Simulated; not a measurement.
# Single-point calculation, with input and output: KYbS2 (part 1 of 2)

System: KYbS2 (R-3m, 4 atoms in the cell).
Method: DFT r2SCAN+U, scalar-relativistic, plane waves, PAW, Ueff = 1 eV on Yb atom 2 f.

The structure was built on a prototype by a generator; it need not be a known phase. The run did not end well. It belongs to a series of runs on one base structure; here: random orbitals: random, high filling. Figures and captions count atoms from 1; the log counts them from 0 in places.

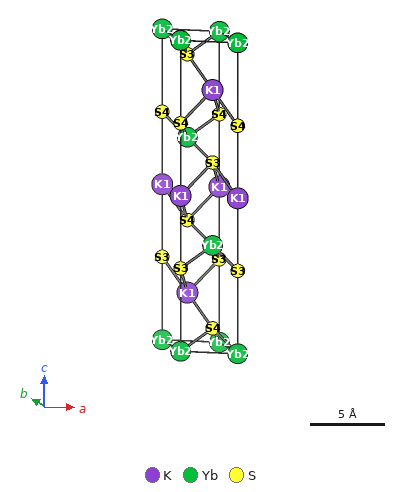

**Figure 1.** The structure (ball-and-stick view of the cell 3 times as large as that of the calculation, set on its symmetry axes, seen slightly off an axis; atoms are numbered from 1 in the order of the input).

What the run reported:

- outcome: stopped at the time limit
- space group (tolerance 0.01 Å): R-3m (166)
- hardware: 4 threads of Intel Xeon @ 2.50GHz (Skylake/Cascade Lake), 12 GiB of memory available, shared host
- wall time: 3.2 min (CPU time 12 min)
- peak memory: 1.8 GiB

What went wrong:

The run was cut off by its time limit, so the output is incomplete. The program warns: the occupation matrices lower the symmetry.

Input file:
```yaml
crystal:
  lattice:
    - [1.98798937, 1.1477662, 7.21716004]
    - [-1.98798937, 1.1477662, 7.21716004]
    - [0.0, -2.2955324, 7.21716004]
  atoms:
    - { symbol: K, position: [0.5, 0.5, 0.5] }
    - { symbol: Yb, position: [0.0, 0.0, 0.0], spin: 1.0 }
    - { symbol: S, position: [0.2667, 0.2667, 0.2667] }
    - { symbol: S, position: [0.7333, 0.7333, 0.7333] }
basis:
  ecutwfc: 500
  ecutrho_ratio: 4
kpoints:
  mp_grid: { grid: [6, 6, 6] }
hamiltonian:
  xc: r2scan
  hubbard:
    sites:
      - { site: 1, l: f, u_eff: 1.0, starting_ns: [{ spin: up, occupation_matrix: s1up }, { spin: down, occupation_matrix: s1down }] }
    occupation_matrices:
      s1up:
        matrix:
          - [0.97, 0.0, 0.0, 0.0, 0.0, 0.0, 0.0]
          - [0.0, 0.97, 0.0, 0.0, 0.0, 0.0, 0.0]
          - [0.0, 0.0, 0.97, 0.0, 0.0, 0.0, 0.0]
          - [0.0, 0.0, 0.0, 0.97, 0.0, 0.0, 0.0]
          - [0.0, 0.0, 0.0, 0.0, 0.97, 0.0, 0.0]
          - [0.0, 0.0, 0.0, 0.0, 0.0, 0.97, 0.0]
          - [0.0, 0.0, 0.0, 0.0, 0.0, 0.0, 0.97]
      s1down:
        matrix:
          - [0.96914, -0.01256, -0.00657, 0.00742, 0.01542, 0.004, 0.01741]
          - [-0.01256, 0.78577, -0.0963, 0.10887, 0.2261, 0.05862, 0.25541]
          - [-0.00657, -0.0963, 0.91966, 0.05691, 0.11819, 0.03064, 0.13351]
          - [0.00742, 0.10887, 0.05691, 0.90567, -0.13361, -0.03464, -0.15093]
          - [0.01542, 0.2261, 0.11819, -0.13361, 0.69251, -0.07194, -0.31346]
          - [0.004, 0.05862, 0.03064, -0.03464, -0.07194, 0.95135, -0.08127]
          - [0.01741, 0.25541, 0.13351, -0.15093, -0.31346, -0.08127, 0.6159]
    ns_hold: { iters: 12 }
scf:
  occupations: { method: gaussian, width: 0.05 }
  lower_state_search: "off"
  max_iter: 150
output:
  forces: true
  stress: true
  eigenvalues: true
  populations: true
  hubbard: { sites: [{ site: 1, l: f }] }
magnetization:
  spin_polarized: true
```

Run as:
```bash
dft run input.yaml --threads 4 --pin off --max-ram 6144MiB --backend cpu --events-out ev --progress --plain --runs-dir out
```

What the program printed:
```
Warning: crystal.symmetry: narrowed to the stabiliser of the occupation matrices — unitary ops 12 → 2; lowered by the specified shell (site 1, l: f); largest admitted image defect 4.4e-16, smallest excluded 1.6e-1 — at a splitting's scale: the group the occupation matrices' own texture admits
basis.fft_grid_basis auto: the FFT boxes are laid along the combinations [[1, 0, -1], [0, 1, -1], [0, 0, 1]] of the cell's own vectors, 3.976, 3.976 and 7.573 Å long. The dense box has 30×30×60 points. Along the cell's own vectors, as sized, it would have 60×60×60, 4.00 times as many. Of the 12 symmetry operations that the crystal satisfies within crystal.symmetry.tolerance (time reversal apart; of a slab, those that keep its plane) the dense box along the cell's own vectors carries 12, and the one as laid loses 8 of those. basis.fft_grid_basis: typed keeps the cell's own vectors: state it where this run's energies or levels are differenced outside the engine with another run's, or held beside a run that keeps those vectors.
K: projections on atomic orbitals take those of the free atom [Ne] 3s2 3p6 4s1, of charge +0.00 (hamiltonian.pseudopotentials.projection_atoms); the dataset's partial waves leave at most 2.3e-7 of an orbital's norm unspanned inside its sphere
Yb: projections on atomic orbitals take those of the free atom [Kr 4d10] 4f14 5s2 5p6 5d0 6s2, of charge +0.00 (hamiltonian.pseudopotentials.projection_atoms); the dataset's partial waves leave at most 1.5e-4 of an orbital's norm unspanned inside its sphere
S: projections on atomic orbitals take those of the free atom [Ne] 3s2 3p4, of charge +0.00 (hamiltonian.pseudopotentials.projection_atoms); the dataset's partial waves leave at most 1.6e-7 of an orbital's norm unspanned inside its sphere
Engine: dft, x86_64-unknown-linux-gnu
Pseudopotentials: kind: paw
Pseudopotential: K, paw, valence charge 9, recommended cutoff 500 eV (meta_gga), K.paw
Pseudopotential: Yb, paw, valence charge 24, recommended cutoff 500 eV (meta_gga), Yb.paw
Pseudopotential: S, paw, valence charge 6, recommended cutoff 500 eV (meta_gga), S.paw
Functional definition: r2SCAN
  parameter k0 = 0.174
  parameter k1 = 0.065
  parameter a1 = 4.9479
  exchange = r2scan_x(k0 = k0, k1 = k1, a1 = a1)
  correlation = r2scan_c
Crystal: 4 atoms, lattice volume = 98.806 Å³
Basis set: ecut = 500 eV, 2499 PW (Γ), FFT grids on a1−a3, a2−a3, a3, exchange–correlation on 120×120×240 points (64 copies of the dense FFT grid, shifted against one another)
Bands: 28, of which v1, the nominal top of the filled ones, is band 23 counted from 1 (22 counted from 0)
Symmetry: 2 space group operations
k-points: 112 of 216
Non-local potential: K, projectors of the file, l = 0: 3, l = 1: 2, l = 2: 2
Non-local potential: Yb, projectors of the file, l = 0: 3, l = 1: 2, l = 2: 2, l = 3: 3
Non-local potential: S, projectors of the file, l = 0: 2, l = 1: 2, l = 2: 2
PAW form: soft (Blöchl's): semilocal exchange-correlation on the pseudo side does not see the compensation charge
PAW frozen core: K, regenerated for the run's functional (the file was generated under x = pbe(κ = 0.804, μ = 0.2195149727645171), c = pbe(β = 0.06672455060314922))
PAW frozen core: Yb, regenerated for the run's functional (the file was generated under x = pbe(κ = 0.804, μ = 0.2195149727645171), c = pbe(β = 0.06672455060314922))
PAW frozen core: S, regenerated for the run's functional (the file was generated under x = pbe(κ = 0.804, μ = 0.2195149727645171), c = pbe(β = 0.06672455060314922))
PAW one-centre angular grid: K, 302 points (default); XC on 160 Gauss nodes
PAW one-centre angular grid: Yb, 2702 points (default); XC on 160 Gauss nodes
PAW one-centre angular grid: S, 302 points (default); XC on 160 Gauss nodes
Initial density: superposition of atomic densities (chi_scale 0.1, normalization cell, long waves kept (reshape's long-wave potential 0.18 eV rms))
Starting moments: Σ|m| = 1 μB on 1 of 4 sites
Initial wavefunctions: pseudopotential atomic-orbital guess
Functional: x = r2scan, c = r2scan; τ floored in thin density (d = 2e-4 eV/Å³)
```
